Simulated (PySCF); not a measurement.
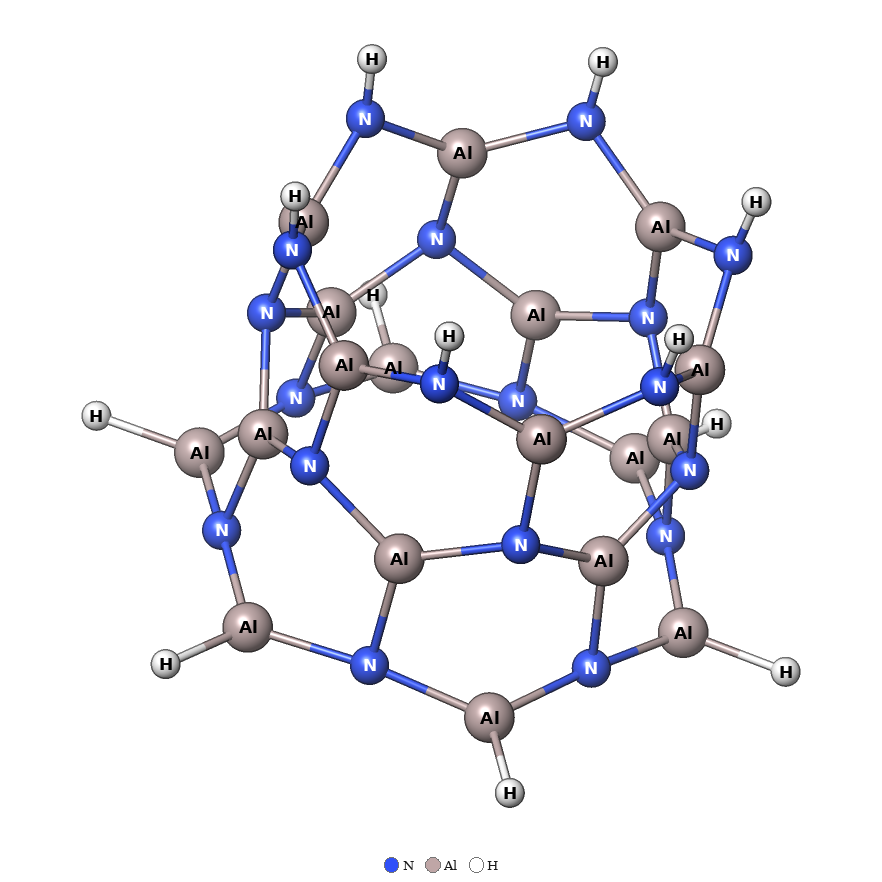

The computed structure is the end point of a GFN2-xTB optimisation. No frequency run is at hand to confirm it as a minimum. Level of theory: PBE0/def2-SVP, gas phase (PySCF 2.14.0). Excitations: vertical, Tamm–Dancoff approximation.

Predict the main results.

The species is Al18H12N18.
- dipole moment: 8.88 D
- HOMO energy (Kohn–Sham orbital): −6.71 eV
- LUMO energy (Kohn–Sham orbital): −2.39 eV
- HOMO–LUMO gap: 4.32 eV
- mean static polarisability: 443.9 bohr³
- lowest vertical singlet excitation: 3.56 eV
- its oscillator strength: 0.000
- brightest of the 6 lowest singlets: 3.92 eV
- its oscillator strength: 0.03

The geometry is semi-empirical. Around Al such bond lengths and angles can be off by a tenth of an ångström or more and by several degrees, and values that hang on the shape move with them.

The PySCF run behind this (48 atoms in its input) took 5.2 min of wall time on 4 threads of Arm Neoverse N1, with a peak memory of 3 GiB. The host was shared with other jobs.
